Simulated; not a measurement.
# Calculations on CH₇AsOSi

Part 1: Relaxation

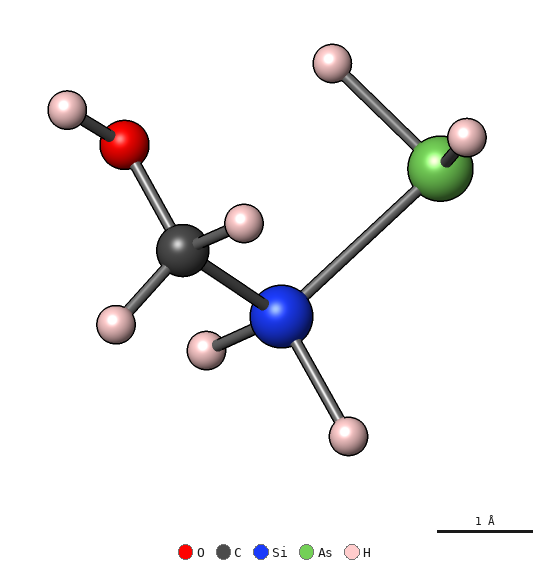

Starting structure of CH7AsOSi. A ball-and-stick model, seen at a tilt.

The run was meant to prepare an end point of a later path (inversion) calculation, from a guessed geometry; whether the relaxed structure still is that end point isn't judged here.

Method: RKS B3LYP/def2-SVP.

The input:
```yaml
crystal:
  periodic: [false, false, false]
  atoms:
    - { symbol: O, position_ang: [-1.0149, 0.9032, -0.9467] }
    - { symbol: C, position_ang: [-0.2492, 1.0459, 0.1705] }
    - { symbol: Si, position_ang: [-0.1023, -0.6339, 0.9437] }
    - { symbol: As, position_ang: [1.0312, -2.0797, -0.5353] }
    - { symbol: H, position_ang: [-1.1153, 1.8558, -1.3569] }
    - { symbol: H, position_ang: [0.763, 1.4323, -0.118] }
    - { symbol: H, position_ang: [-0.6729, 1.7451, 0.9152] }
    - { symbol: H, position_ang: [-1.3605, -1.1356, 1.3071] }
    - { symbol: H, position_ang: [0.7574, -0.5043, 2.2127] }
    - { symbol: H, position_ang: [2.0337, -1.021, -0.8958] }
    - { symbol: H, position_ang: [-0.0048, -1.6649, -1.6759] }
basis:
  gaussian: { orbitals: def2-SVP }
hamiltonian:
  xc: b3lyp
relax:
  f_tol: 0.015
  max_steps: 40
```

Run as
```bash
dft run input.yaml --threads 2 --pin off --max-ram 3072MiB --backend cpu --events-out ev --progress --plain --runs-dir out
```

Question: Predict the outcome.

Answer: The largest move after the best rigid fit is that of H10, 0.26 Å. Largest moves by element: H 0.26 Å, As 0.15 Å, O 0.11 Å, C 0.07 Å, Si 0.06 Å. Among the contacts that change: Si3–H8 1.402 → 1.492 Å, O1–H5 1.042 → 0.966 Å, As4–H11 1.596 → 1.530 Å, O1–C2 1.362 → 1.417 Å. Among the angles between lasting bonds that change: As4–Si3–H8 112.0° → 108.1°, C2–Si3–As4 109.4° → 113.3°, O1–C2–H6 109.4° → 112.6°. The energy falls by 0.423 eV in 9 geometry steps. Largest force component: 2.9 eV/Å at the start, 0.011 eV/Å at the end.

The structure at the end:

```xyz
11

O    -1.0801    0.9835   -0.9804
C    -0.2752    1.1156    0.1785
Si   -0.0443   -0.6182    0.9411
As    0.9414   -2.1895   -0.5667
H    -1.1866    1.8529   -1.3870
H     0.7249    1.5429   -0.0430
H    -0.7387    1.7742    0.9439
H    -1.3694   -1.1552    1.3681
H     0.8319   -0.4916    2.1459
H     2.1260   -1.2589   -0.8477
H     0.1357   -1.6127   -1.7320
```

The end point in the same view:

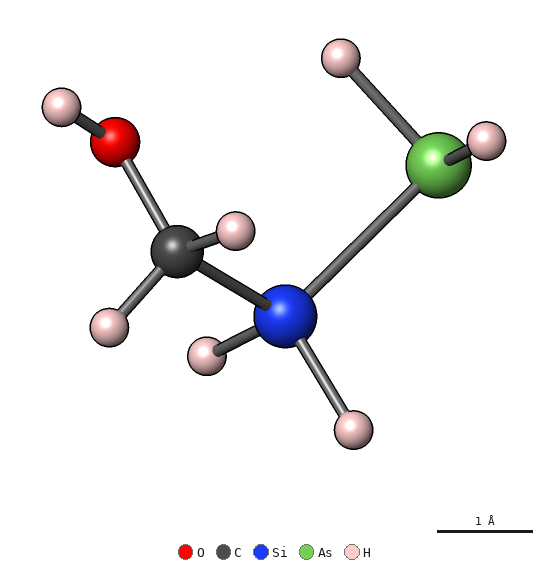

Part 2: Relaxation

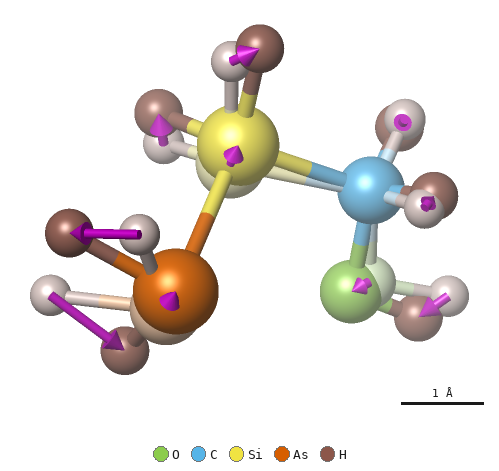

This is a relaxation of CH₇AsOSi. The starting structure is drawn faded, the final one solid; purple arrows show the displacements, at their true length. The two geometries are superimposed by the best rigid fit.

Style: ball-and-stick. Shown at a tilt.

The run was meant to prepare an end point of a later path (inversion) calculation, from a guessed geometry; whether the relaxed structure still is that end point isn't judged here.

Level of theory: RKS B3LYP/def2-SVP.

The input:
```yaml
crystal:
  periodic: [false, false, false]
  atoms:
    - { symbol: O, position_ang: [-1.0149, 0.9032, -0.9467] }
    - { symbol: C, position_ang: [-0.2492, 1.0459, 0.1705] }
    - { symbol: Si, position_ang: [-0.1023, -0.6339, 0.9437] }
    - { symbol: As, position_ang: [1.0312, -2.0797, -0.5353] }
    - { symbol: H, position_ang: [-1.1153, 1.8558, -1.3569] }
    - { symbol: H, position_ang: [0.763, 1.4323, -0.118] }
    - { symbol: H, position_ang: [-0.6729, 1.7451, 0.9152] }
    - { symbol: H, position_ang: [-1.3605, -1.1356, 1.3071] }
    - { symbol: H, position_ang: [0.7574, -0.5043, 2.2127] }
    - { symbol: H, position_ang: [2.07484, -2.40963, 0.49319] }
    - { symbol: H, position_ang: [0.04216, -3.25018, -0.09021] }
basis:
  gaussian: { orbitals: def2-SVP }
hamiltonian:
  xc: b3lyp
relax:
  f_tol: 0.015
  max_steps: 40
output:
  orbitals: {}
```

Command:
```bash
dft run input.yaml --threads 2 --pin off --max-ram 3072MiB --backend cpu --events-out ev --progress --plain --runs-dir out
```

What did the optimiser do to the structure, and how much energy did it gain?

Answer. After 18 accepted moves (20 points after the start) the energy has fallen by 0.473 eV. Largest force component: 2.9 eV/Å at the start, 0.01 eV/Å at the end. The line search rejected the trial steps at points 13, 15 of the run, counted from 0. The largest move after the best rigid fit is that of H11, 1.16 Å. By element the largest moves are H 1.16 Å, As 0.37 Å, Si 0.33 Å, O 0.27 Å, C 0.04 Å. Among the contacts that change: Si3–H8 1.402 → 1.492 Å, O1–H5 1.042 → 0.966 Å, As4–H11 1.596 → 1.528 Å, O1–C2 1.362 → 1.420 Å. Bond angles that change, for instance: Si3–As4–H11 88.7° → 92.7°, O1–C2–H6 109.4° → 112.4°, C2–O1–H5 106.3° → 108.9°. Among other motions, groups turn about Si3–As4 by about 60°.

Part 3: Path

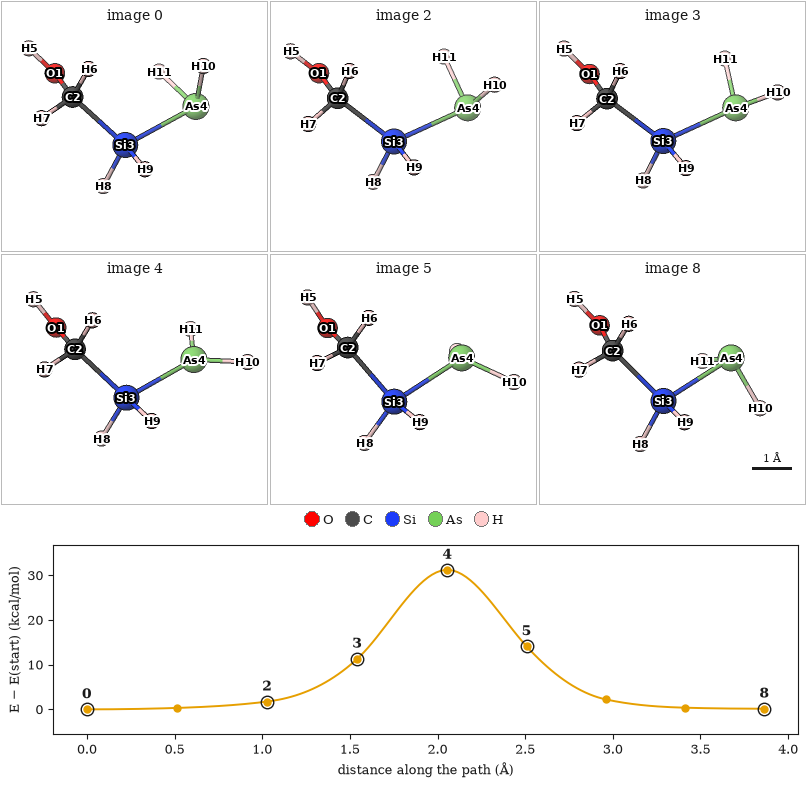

NEB run on CH₇AsOSi. Images are numbered from 0 (start) to 8 (end). Style: ball-and-stick. Shown at a tilt.

These are results of RKS B3LYP/def2-SVP, not measurements. Settings: 7 movable images; climbing image; force threshold 0.05 eV/Å; iteration limit 60; starting path by image-dependent pair potential.

Q: Describe the mechanism and the energy profile.

A: The barrier is about 31.2 kcal/mol in both directions, with image 4 at the top; the ends have nearly the same energy. The motion is an umbrella inversion at As4. No bond forms or breaks between the ends. Among the angles between lasting bonds that change up to the highest image: Si3–As4–H11 90.9° → 126.1°, Si3–As4–H10 92.0° → 122.2°. The band is converged.

Wall times: B3LYP/def2-SVP relaxation (2 runs, 11 atoms), 27 to 56 s each; B3LYP/def2-SVP vibrational analysis, 1.8 min; B3LYP/def2-SVP path search (11 atoms), 2.4 min. They ran on 2 threads of Intel Xeon Platinum 8488C (Sapphire Rapids). This isn't a like-for-like benchmark. The hosts were shared, so the times are rough. The program was a development build.
